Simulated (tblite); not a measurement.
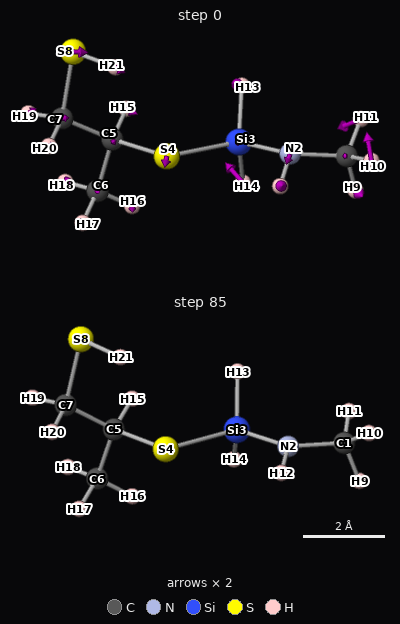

The structure of C₄H₁₃NS₂Si before (top) and after (bottom) a relaxation, at one scale. The purple arrows give the displacements, magnified 2 times.

The picture is a ball-and-stick view, seen from a free direction.

All numbers below come from GFN2-xTB geometry optimisation, gas phase (tblite 0.8.0). 

Describe what moved and what it gained.

Over 85 geometry steps the energy falls by 0.210 eV. The atom that moves furthest after the best rigid fit is H11 (0.42 Å). Largest moves by element: H 0.42 Å, S 0.20 Å, N 0.15 Å, C 0.09 Å, Si 0.06 Å. Near-neighbour distances that change, for instance: S8–H21 1.352 → 1.330 Å, C5–C6 1.538 → 1.520 Å, Si3–H13 1.478 → 1.462 Å, C1–H10 1.104 → 1.091 Å. Among the angles between lasting bonds that change: Si3–N2–H12 108.1° → 119.9°, N2–Si3–H14 107.9° → 117.2°, Si3–S4–C5 103.3° → 99.2°. The run took 1.4 s on 1 thread of Arm Neoverse N1, with other jobs on the host.
